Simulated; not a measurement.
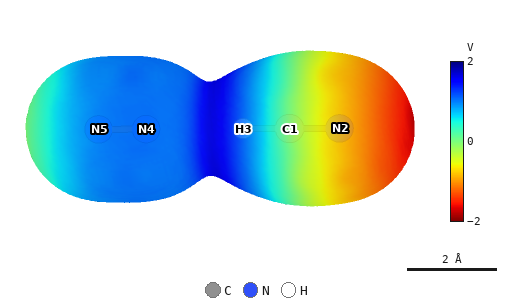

HCN···N$_{2}$. The electrostatic potential painted on the density surface at 0.002 e/bohr³, seen across its widest extent; the colour scale runs from red (negative) to blue (positive).

Geometry: rigid move from PBE0-D4/def2-TZVP.

All numbers below come from RKS PBE0-D4/def2-TZVPPD.

```xyz
5

C    -0.2015   -0.1619   -1.5956
N    -0.3466   -0.2788   -2.7261
H    -0.0656   -0.0524   -0.5395
N     0.2093    0.1683    1.6497
N     0.3429    0.2754    2.7251
```

**Where is the surface potential most negative and most positive?**

The most negative region (about −1.7 V) lies over N2, the most positive (about +1.6 V) over H3. N2 is a likely acceptor of a hydrogen bond.

Run time: the PBE0-D4/def2-TZVPPD run behind this (5 atoms in its input) took 0.75 s of wall time on 2 threads of Intel Xeon 6975P-C. The host was shared, and the program was a development build.
